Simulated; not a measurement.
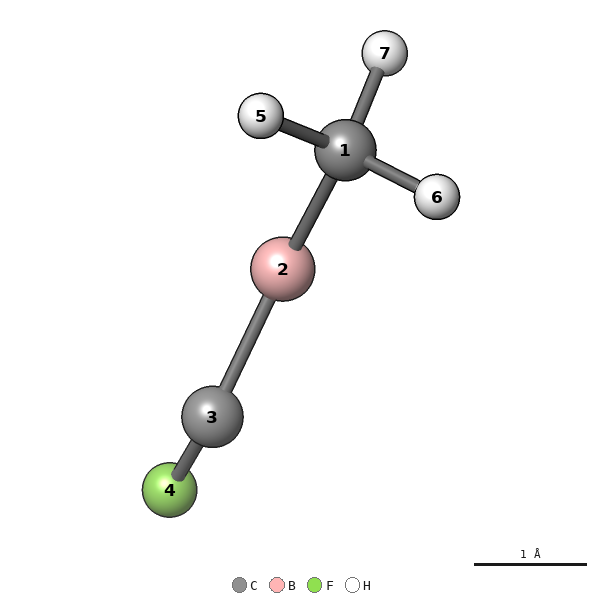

The atoms are numbered. The species has charge +1 and is a spin singlet. Computed geometry: PBE0-D4/def2-TZVP optimisation. No frequency run is at hand to confirm it as a minimum.

What are the angles B2–C1–H5, B2–C1–H7, H5–C1–H6, H5–C1–H7, C1–B2–C3, B2–C3–F4?

```json
{"angle": "B2–C1–H5", "degrees": "108.7"}
{"angle": "B2–C1–H7", "degrees": "114.3"}
{"angle": "H5–C1–H6", "degrees": "104.6"}
{"angle": "H5–C1–H7", "degrees": "110.0"}
{"angle": "C1–B2–C3", "degrees": "154.7"}
{"angle": "B2–C3–F4", "degrees": "137.7"}
```

Cost: the PBE0-D4/def2-TZVP run behind this (7 atoms in its input) took 15 s on 2 threads of Arm Neoverse V2. The host was shared, so the time is rough. The program was a development build.
